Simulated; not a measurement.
## Molecular dynamics, with input and output: CH3FSSi (part 1 of 2)

- system: CH3FSSi
- method: RKS PBE0-D4/cc-pVDZ

It belongs to a series of runs on one base structure; here: dynamics from the last frame of an earlier run.

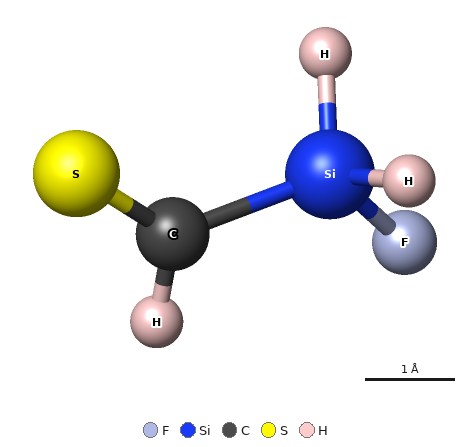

Figure 1. The input geometry (ball-and-stick view, seen at a tilt). Bond lengths as drawn: C–H 1.10 Å, C–S 1.65 Å, C–Si 1.99 Å, F–Si 1.63 Å and H–Si 1.43 to 1.51 Å.

Input
```yaml
crystal:
  periodic: [false, false, false]
  atoms:
    - { symbol: F, position_ang: [-0.376522, 0.864241, -2.026048] }
    - { symbol: Si, position_ang: [0.06783, 0.729474, -0.460843] }
    - { symbol: C, position_ang: [-0.046904, -1.02105, 0.486173] }
    - { symbol: S, position_ang: [0.200493, -1.36524, 2.083526] }
    - { symbol: H, position_ang: [1.533142, 1.109326, -0.454611] }
    - { symbol: H, position_ang: [-0.654349, 1.760508, 0.220611] }
    - { symbol: H, position_ang: [-0.257027, -1.818679, -0.236719] }
basis:
  gaussian: { orbitals: cc-pVDZ }
hamiltonian:
  xc: pbe0
  dispersion: d4
md:
  timestep: 0.25
  n_steps: 100
  ensemble: nve
  temperature: 500.0
  initial_velocities: maxwell_boltzmann
  seed: 444305
scf:
  lower_state_search: "off"
```

Machine: 1 thread of Arm Neoverse N1, 16 GiB of memory available, shared host.

Launched with:
```bash
dft run input.yaml --threads 1 --pin off --max-ram 2048MiB --backend cpu --events-out ev --progress --plain --runs-dir out
```

Output
```
Engine: dft, aarch64-unknown-linux-gnu
Functional definition: PBE0
  parameter a = 0.25
  parameter kappa = 0.804
  parameter beta = 0.06672455060314922
  exchange = (1 - a)*pbe_x(kappa = kappa, mu = beta*pi^2/3) + a*exact_x
  correlation = pbe_c(beta = beta)
these checks for a lower state are left out or cut short: stability, starts, cluster_reference, orbital_swaps, neighbouring_geometries, increment
859 factors; integrals over basis functions are off by at most 4.4e-4 eV
mean field evaluation 1: about -22502.1473 eV, gradient 3.6e1 eV
mean field evaluation 2: about -22497.6102 eV, gradient 5.6e1 eV
mean field evaluation 4: about -22504.7698 eV, gradient 3.8e0 eV
mean field evaluation 8: about -22504.8287 eV, gradient 3.5e-2 eV
mean field evaluation 16: about -22504.8287 eV, gradient 1.0e-5 eV
mean field -22504.82866768 eV, -827.0371992166 hartree, gradient 4.3e-6 eV, S^2 0.000000; 0 other end points of the search recorded, 0 dependent functions left out
the calculation of the forces begins
reference -22504.82869213 eV, -827.0372001150 hartree; 24, 24 occupied and 55, 55 virtual orbitals, 859 factors
md step     0: t =     0.00 fs  T =   500.0 K  F+E_penalty+E_count = -22504.95041133 eV  E_kin = 0.323150 eV  conserved = -22504.62726134 eV  (15 SCF iters)
these checks for a lower state are left out or cut short: stability, starts, cluster_reference, orbital_swaps, neighbouring_geometries, increment
859 factors; integrals over basis functions are off by at most 4.5e-4 eV
mean field -22504.81224860 eV, -827.0365958265 hartree, gradient 2.2e-6 eV, S^2 0.000000; 0 other end points of the search recorded, 0 dependent functions left out
the calculation of the forces begins
reference -22504.81227307 eV, -827.0365967255 hartree; 24, 24 occupied and 55, 55 virtual orbitals, 859 factors
md step     1: t =     0.25 fs  T =   474.8 K  F+E_penalty+E_count = -22504.93407305 eV  E_kin = 0.306852 eV  conserved = -22504.62722093 eV  (16 SCF iters)
[... from here on the SCF iterations and repeated set-up lines of each step are left out, up to the last step ...]
md step     2: t =     0.50 fs  T =   447.7 K  F+E_penalty+E_count = -22504.91652674 eV  E_kin = 0.289351 eV  conserved = -22504.62717542 eV  (16 SCF iters)
md step     3: t =     0.75 fs  T =   419.9 K  F+E_penalty+E_count = -22504.89849598 eV  E_kin = 0.271368 eV  conserved = -22504.62712792 eV  (16 SCF iters)
md step     4: t =     1.00 fs  T =   392.5 K  F+E_penalty+E_count = -22504.88073532 eV  E_kin = 0.253654 eV  conserved = -22504.62708170 eV  (16 SCF iters)
md step     5: t =     1.25 fs  T =   366.6 K  F+E_penalty+E_count = -22504.86397627 eV  E_kin = 0.236936 eV  conserved = -22504.62704046 eV  (16 SCF iters)
md step     6: t =     1.50 fs  T =   343.3 K  F+E_penalty+E_count = -22504.84887052 eV  E_kin = 0.221863 eV  conserved = -22504.62700752 eV  (16 SCF iters)
md step     7: t =     1.75 fs  T =   323.3 K  F+E_penalty+E_count = -22504.83593768 eV  E_kin = 0.208952 eV  conserved = -22504.62698561 eV  (16 SCF iters)
md step     8: t =     2.00 fs  T =   307.2 K  F+E_penalty+E_count = -22504.82552317 eV  E_kin = 0.198547 eV  conserved = -22504.62697634 eV  (16 SCF iters)
md step     9: t =     2.25 fs  T =   295.2 K  F+E_penalty+E_count = -22504.81777268 eV  E_kin = 0.190793 eV  conserved = -22504.62698004 eV  (16 SCF iters)
md step    10: t =     2.50 fs  T =   287.2 K  F+E_penalty+E_count = -22504.81262687 eV  E_kin = 0.185631 eV  conserved = -22504.62699566 eV  (16 SCF iters)
md step    11: t =     2.75 fs  T =   282.9 K  F+E_penalty+E_count = -22504.80983742 eV  E_kin = 0.182817 eV  conserved = -22504.62702083 eV  (16 SCF iters)
md step    12: t =     3.00 fs  T =   281.5 K  F+E_penalty+E_count = -22504.80900273 eV  E_kin = 0.181950 eV  conserved = -22504.62705248 eV  (16 SCF iters)
md step    13: t =     3.25 fs  T =   282.4 K  F+E_penalty+E_count = -22504.80961720 eV  E_kin = 0.182530 eV  conserved = -22504.62708689 eV  (16 SCF iters)
md step    14: t =     3.50 fs  T =   284.7 K  F+E_penalty+E_count = -22504.81112829 eV  E_kin = 0.184008 eV  conserved = -22504.62712047 eV  (16 SCF iters)
md step    15: t =     3.75 fs  T =   287.5 K  F+E_penalty+E_count = -22504.81299288 eV  E_kin = 0.185843 eV  conserved = -22504.62715009 eV  (16 SCF iters)
md step    16: t =     4.00 fs  T =   290.2 K  F+E_penalty+E_count = -22504.81472640 eV  E_kin = 0.187553 eV  conserved = -22504.62717331 eV  (16 SCF iters)
md step    17: t =     4.25 fs  T =   292.0 K  F+E_penalty+E_count = -22504.81594060 eV  E_kin = 0.188751 eV  conserved = -22504.62718917 eV  (16 SCF iters)
md step    18: t =     4.50 fs  T =   292.7 K  F+E_penalty+E_count = -22504.81636477 eV  E_kin = 0.189168 eV  conserved = -22504.62719688 eV  (16 SCF iters)
md step    19: t =     4.75 fs  T =   291.9 K  F+E_penalty+E_count = -22504.81585478 eV  E_kin = 0.188658 eV  conserved = -22504.62719699 eV  (16 SCF iters)
md step    20: t =     5.00 fs  T =   289.6 K  F+E_penalty+E_count = -22504.81438712 eV  E_kin = 0.187197 eV  conserved = -22504.62719058 eV  (16 SCF iters)
md step    21: t =     5.25 fs  T =   286.0 K  F+E_penalty+E_count = -22504.81204355 eV  E_kin = 0.184864 eV  conserved = -22504.62717920 eV  (16 SCF iters)
md step    22: t =     5.50 fs  T =   281.3 K  F+E_penalty+E_count = -22504.80898855 eV  E_kin = 0.181824 eV  conserved = -22504.62716439 eV  (16 SCF iters)
md step    23: t =     5.75 fs  T =   275.9 K  F+E_penalty+E_count = -22504.80544409 eV  E_kin = 0.178296 eV  conserved = -22504.62714788 eV  (16 SCF iters)
md step    24: t =     6.00 fs  T =   270.0 K  F+E_penalty+E_count = -22504.80166342 eV  E_kin = 0.174532 eV  conserved = -22504.62713131 eV  (16 SCF iters)
md step    25: t =     6.25 fs  T =   264.3 K  F+E_penalty+E_count = -22504.79790663 eV  E_kin = 0.170791 eV  conserved = -22504.62711579 eV  (16 SCF iters)
md step    26: t =     6.50 fs  T =   258.9 K  F+E_penalty+E_count = -22504.79442035 eV  E_kin = 0.167318 eV  conserved = -22504.62710242 eV  (15 SCF iters)
md step    27: t =     6.75 fs  T =   254.3 K  F+E_penalty+E_count = -22504.79142123 eV  E_kin = 0.164329 eV  conserved = -22504.62709189 eV  (15 SCF iters)
md step    28: t =     7.00 fs  T =   250.7 K  F+E_penalty+E_count = -22504.78908424 eV  E_kin = 0.162000 eV  conserved = -22504.62708454 eV  (15 SCF iters)
md step    29: t =     7.25 fs  T =   248.3 K  F+E_penalty+E_count = -22504.78753622 eV  E_kin = 0.160456 eV  conserved = -22504.62708056 eV  (16 SCF iters)
md step    30: t =     7.50 fs  T =   247.2 K  F+E_penalty+E_count = -22504.78685319 eV  E_kin = 0.159773 eV  conserved = -22504.62707978 eV  (15 SCF iters)
md step    31: t =     7.75 fs  T =   247.5 K  F+E_penalty+E_count = -22504.78706201 eV  E_kin = 0.159980 eV  conserved = -22504.62708185 eV  (15 SCF iters)
md step    32: t =     8.00 fs  T =   249.2 K  F+E_penalty+E_count = -22504.78814496 eV  E_kin = 0.161059 eV  conserved = -22504.62708615 eV  (15 SCF iters)
md step    33: t =     8.25 fs  T =   252.1 K  F+E_penalty+E_count = -22504.79004738 eV  E_kin = 0.162955 eV  conserved = -22504.62709238 eV  (16 SCF iters)
md step    34: t =     8.50 fs  T =   256.2 K  F+E_penalty+E_count = -22504.79268575 eV  E_kin = 0.165586 eV  conserved = -22504.62709982 eV  (16 SCF iters)
md step    35: t =     8.75 fs  T =   261.3 K  F+E_penalty+E_count = -22504.79595779 eV  E_kin = 0.168850 eV  conserved = -22504.62710788 eV  (16 SCF iters)
md step    36: t =     9.00 fs  T =   267.1 K  F+E_penalty+E_count = -22504.79975185 eV  E_kin = 0.172636 eV  conserved = -22504.62711570 eV  (16 SCF iters)
md step    37: t =     9.25 fs  T =   273.6 K  F+E_penalty+E_count = -22504.80395688 eV  E_kin = 0.176834 eV  conserved = -22504.62712289 eV  (16 SCF iters)
md step    38: t =     9.50 fs  T =   280.6 K  F+E_penalty+E_count = -22504.80847048 eV  E_kin = 0.181341 eV  conserved = -22504.62712912 eV  (16 SCF iters)
md step    39: t =     9.75 fs  T =   287.9 K  F+E_penalty+E_count = -22504.81320583 eV  E_kin = 0.186072 eV  conserved = -22504.62713405 eV  (16 SCF iters)
md step    40: t =    10.00 fs  T =   295.5 K  F+E_penalty+E_count = -22504.81809738 eV  E_kin = 0.190960 eV  conserved = -22504.62713731 eV  (16 SCF iters)
md step    41: t =    10.25 fs  T =   303.2 K  F+E_penalty+E_count = -22504.82310528 eV  E_kin = 0.195966 eV  conserved = -22504.62713880 eV  (16 SCF iters)
md step    42: t =    10.50 fs  T =   311.1 K  F+E_penalty+E_count = -22504.82821782 eV  E_kin = 0.201079 eV  conserved = -22504.62713845 eV  (16 SCF iters)
md step    43: t =    10.75 fs  T =   319.2 K  F+E_penalty+E_count = -22504.83345252 eV  E_kin = 0.206316 eV  conserved = -22504.62713631 eV  (16 SCF iters)
md step    44: t =    11.00 fs  T =   327.6 K  F+E_penalty+E_count = -22504.83885520 eV  E_kin = 0.211723 eV  conserved = -22504.62713256 eV  (16 SCF iters)
md step    45: t =    11.25 fs  T =   336.3 K  F+E_penalty+E_count = -22504.84449645 eV  E_kin = 0.217369 eV  conserved = -22504.62712763 eV  (16 SCF iters)
md step    46: t =    11.50 fs  T =   345.6 K  F+E_penalty+E_count = -22504.85046483 eV  E_kin = 0.223343 eV  conserved = -22504.62712227 eV  (16 SCF iters)
md step    47: t =    11.75 fs  T =   355.5 K  F+E_penalty+E_count = -22504.85685566 eV  E_kin = 0.229738 eV  conserved = -22504.62711734 eV  (16 SCF iters)
md step    48: t =    12.00 fs  T =   366.1 K  F+E_penalty+E_count = -22504.86375615 eV  E_kin = 0.236642 eV  conserved = -22504.62711401 eV  (16 SCF iters)
md step    49: t =    12.25 fs  T =   377.7 K  F+E_penalty+E_count = -22504.87122663 eV  E_kin = 0.244113 eV  conserved = -22504.62711354 eV  (16 SCF iters)
md step    50: t =    12.50 fs  T =   390.2 K  F+E_penalty+E_count = -22504.87928038 eV  E_kin = 0.252163 eV  conserved = -22504.62711715 eV  (16 SCF iters)
md step    51: t =    12.75 fs  T =   403.4 K  F+E_penalty+E_count = -22504.88786495 eV  E_kin = 0.260739 eV  conserved = -22504.62712567 eV  (16 SCF iters)
md step    52: t =    13.00 fs  T =   417.3 K  F+E_penalty+E_count = -22504.89684915 eV  E_kin = 0.269710 eV  conserved = -22504.62713931 eV  (15 SCF iters)
md step    53: t =    13.25 fs  T =   431.5 K  F+E_penalty+E_count = -22504.90601946 eV  E_kin = 0.278862 eV  conserved = -22504.62715754 eV  (15 SCF iters)
md step    54: t =    13.50 fs  T =   445.5 K  F+E_penalty+E_count = -22504.91508885 eV  E_kin = 0.287910 eV  conserved = -22504.62717912 eV  (14 SCF iters)
md step    55: t =    13.75 fs  T =   458.8 K  F+E_penalty+E_count = -22504.92371767 eV  E_kin = 0.296516 eV  conserved = -22504.62720171 eV  (14 SCF iters)
md step    56: t =    14.00 fs  T =   470.9 K  F+E_penalty+E_count = -22504.93154675 eV  E_kin = 0.304324 eV  conserved = -22504.62722271 eV  (15 SCF iters)
md step    57: t =    14.25 fs  T =   481.2 K  F+E_penalty+E_count = -22504.93823644 eV  E_kin = 0.310997 eV  conserved = -22504.62723964 eV  (15 SCF iters)
md step    58: t =    14.50 fs  T =   489.3 K  F+E_penalty+E_count = -22504.94350631 eV  E_kin = 0.316256 eV  conserved = -22504.62725059 eV  (15 SCF iters)
md step    59: t =    14.75 fs  T =   495.0 K  F+E_penalty+E_count = -22504.94716863 eV  E_kin = 0.319915 eV  conserved = -22504.62725395 eV  (16 SCF iters)
md step    60: t =    15.00 fs  T =   498.1 K  F+E_penalty+E_count = -22504.94915215 eV  E_kin = 0.321903 eV  conserved = -22504.62724919 eV  (16 SCF iters)
md step    61: t =    15.25 fs  T =   498.6 K  F+E_penalty+E_count = -22504.94951123 eV  E_kin = 0.322275 eV  conserved = -22504.62723672 eV  (16 SCF iters)
md step    62: t =    15.50 fs  T =   497.0 K  F+E_penalty+E_count = -22504.94842047 eV  E_kin = 0.321203 eV  conserved = -22504.62721780 eV  (16 SCF iters)
md step    63: t =    15.75 fs  T =   493.5 K  F+E_penalty+E_count = -22504.94615649 eV  E_kin = 0.318962 eV  conserved = -22504.62719425 eV  (16 SCF iters)
md step    64: t =    16.00 fs  T =   488.8 K  F+E_penalty+E_count = -22504.94307024 eV  E_kin = 0.315902 eV  conserved = -22504.62716808 eV  (16 SCF iters)
md step    65: t =    16.25 fs  T =   483.4 K  F+E_penalty+E_count = -22504.93955512 eV  E_kin = 0.312413 eV  conserved = -22504.62714180 eV  (16 SCF iters)
md step    66: t =    16.50 fs  T =   477.9 K  F+E_penalty+E_count = -22504.93601281 eV  E_kin = 0.308896 eV  conserved = -22504.62711700 eV  (16 SCF iters)
md step    67: t =    16.75 fs  T =   473.0 K  F+E_penalty+E_count = -22504.93282463 eV  E_kin = 0.305729 eV  conserved = -22504.62709524 eV  (16 SCF iters)
md step    68: t =    17.00 fs  T =   469.2 K  F+E_penalty+E_count = -22504.93032719 eV  E_kin = 0.303250 eV  conserved = -22504.62707754 eV  (16 SCF iters)
md step    69: t =    17.25 fs  T =   466.9 K  F+E_penalty+E_count = -22504.92879603 eV  E_kin = 0.301731 eV  conserved = -22504.62706463 eV  (16 SCF iters)
md step    70: t =    17.50 fs  T =   466.3 K  F+E_penalty+E_count = -22504.92843540 eV  E_kin = 0.301379 eV  conserved = -22504.62705622 eV  (16 SCF iters)
md step    71: t =    17.75 fs  T =   467.8 K  F+E_penalty+E_count = -22504.92937642 eV  E_kin = 0.302324 eV  conserved = -22504.62705233 eV  (16 SCF iters)
md step    72: t =    18.00 fs  T =   471.3 K  F+E_penalty+E_count = -22504.93167821 eV  E_kin = 0.304626 eV  conserved = -22504.62705256 eV  (16 SCF iters)
md step    73: t =    18.25 fs  T =   477.0 K  F+E_penalty+E_count = -22504.93533330 eV  E_kin = 0.308277 eV  conserved = -22504.62705643 eV  (16 SCF iters)
md step    74: t =    18.50 fs  T =   484.6 K  F+E_penalty+E_count = -22504.94027460 eV  E_kin = 0.313211 eV  conserved = -22504.62706356 eV  (16 SCF iters)
md step    75: t =    18.75 fs  T =   494.1 K  F+E_penalty+E_count = -22504.94638233 eV  E_kin = 0.319309 eV  conserved = -22504.62707329 eV  (16 SCF iters)
md step    76: t =    19.00 fs  T =   505.0 K  F+E_penalty+E_count = -22504.95349164 eV  E_kin = 0.326406 eV  conserved = -22504.62708518 eV  (16 SCF iters)
md step    77: t =    19.25 fs  T =   517.3 K  F+E_penalty+E_count = -22504.96139917 eV  E_kin = 0.334300 eV  conserved = -22504.62709920 eV  (16 SCF iters)
md step    78: t =    19.50 fs  T =   530.3 K  F+E_penalty+E_count = -22504.96986837 eV  E_kin = 0.342754 eV  conserved = -22504.62711484 eV  (16 SCF iters)
md step    79: t =    19.75 fs  T =   543.9 K  F+E_penalty+E_count = -22504.97863633 eV  E_kin = 0.351505 eV  conserved = -22504.62713173 eV  (16 SCF iters)
md step    80: t =    20.00 fs  T =   557.4 K  F+E_penalty+E_count = -22504.98742081 eV  E_kin = 0.360271 eV  conserved = -22504.62714953 eV  (16 SCF iters)
md step    81: t =    20.25 fs  T =   570.6 K  F+E_penalty+E_count = -22504.99592821 eV  E_kin = 0.368761 eV  conserved = -22504.62716728 eV  (16 SCF iters)
md step    82: t =    20.50 fs  T =   582.8 K  F+E_penalty+E_count = -22505.00386536 eV  E_kin = 0.376681 eV  conserved = -22504.62718436 eV  (16 SCF iters)
md step    83: t =    20.75 fs  T =   593.8 K  F+E_penalty+E_count = -22505.01095204 eV  E_kin = 0.383752 eV  conserved = -22504.62719980 eV  (16 SCF iters)
md step    84: t =    21.00 fs  T =   603.0 K  F+E_penalty+E_count = -22505.01693671 eV  E_kin = 0.389724 eV  conserved = -22504.62721268 eV  (16 SCF iters)
md step    85: t =    21.25 fs  T =   610.2 K  F+E_penalty+E_count = -22505.02161289 eV  E_kin = 0.394391 eV  conserved = -22504.62722172 eV  (16 SCF iters)
md step    86: t =    21.50 fs  T =   615.2 K  F+E_penalty+E_count = -22505.02483653 eV  E_kin = 0.397610 eV  conserved = -22504.62722607 eV  (16 SCF iters)
md step    87: t =    21.75 fs  T =   617.8 K  F+E_penalty+E_count = -22505.02654036 eV  E_kin = 0.399315 eV  conserved = -22504.62722502 eV  (16 SCF iters)
md step    88: t =    22.00 fs  T =   618.2 K  F+E_penalty+E_count = -22505.02674432 eV  E_kin = 0.399526 eV  conserved = -22504.62721821 eV  (16 SCF iters)
md step    89: t =    22.25 fs  T =   616.4 K  F+E_penalty+E_count = -22505.02555959 eV  E_kin = 0.398354 eV  conserved = -22504.62720606 eV  (16 SCF iters)
md step    90: t =    22.50 fs  T =   612.7 K  F+E_penalty+E_count = -22505.02318334 eV  E_kin = 0.395994 eV  conserved = -22504.62718935 eV  (16 SCF iters)
md step    91: t =    22.75 fs  T =   607.6 K  F+E_penalty+E_count = -22505.01988501 eV  E_kin = 0.392715 eV  conserved = -22504.62716955 eV  (16 SCF iters)
md step    92: t =    23.00 fs  T =   601.6 K  F+E_penalty+E_count = -22505.01598331 eV  E_kin = 0.388835 eV  conserved = -22504.62714844 eV  (16 SCF iters)
md step    93: t =    23.25 fs  T =   595.2 K  F+E_penalty+E_count = -22505.01181728 eV  E_kin = 0.384689 eV  conserved = -22504.62712810 eV  (16 SCF iters)
md step    94: t =    23.50 fs  T =   588.9 K  F+E_penalty+E_count = -22505.00771426 eV  E_kin = 0.380604 eV  conserved = -22504.62711042 eV  (16 SCF iters)
md step    95: t =    23.75 fs  T =   583.1 K  F+E_penalty+E_count = -22505.00396005 eV  E_kin = 0.376863 eV  conserved = -22504.62709696 eV  (16 SCF iters)
md step    96: t =    24.00 fs  T =   578.2 K  F+E_penalty+E_count = -22505.00077543 eV  E_kin = 0.373687 eV  conserved = -22504.62708869 eV  (17 SCF iters)
md step    97: t =    24.25 fs  T =   574.4 K  F+E_penalty+E_count = -22504.99830186 eV  E_kin = 0.371217 eV  conserved = -22504.62708526 eV  (17 SCF iters)
md step    98: t =    24.50 fs  T =   571.7 K  F+E_penalty+E_count = -22504.99660078 eV  E_kin = 0.369514 eV  conserved = -22504.62708649 eV  (17 SCF iters)
md step    99: t =    24.75 fs  T =   570.3 K  F+E_penalty+E_count = -22504.99566100 eV  E_kin = 0.368570 eV  conserved = -22504.62709115 eV  (17 SCF iters)
these checks for a lower state are left out or cut short: stability, starts, cluster_reference, orbital_swaps, neighbouring_geometries, increment
859 factors; integrals over basis functions are off by at most 3.4e-4 eV
mean field -22504.87178394 eV, -827.0387837099 hartree, gradient 1.2e-6 eV, S^2 0.000000; 0 other end points of the search recorded, 0 dependent functions left out
the calculation of the forces begins
reference -22504.87180825 eV, -827.0387846032 hartree; 24, 24 occupied and 55, 55 virtual orbitals, 859 factors
md step   100: t =    25.00 fs  T =   569.9 K  F+E_penalty+E_count = -22504.99541599 eV  E_kin = 0.368318 eV  conserved = -22504.62709789 eV  (17 SCF iters)
```

The PBE0-D4/cc-pVDZ dynamics run behind this (7 atoms in its input) took 6 min of wall time on one thread of Arm Neoverse N1. The machine was shared, and the program was a development build.
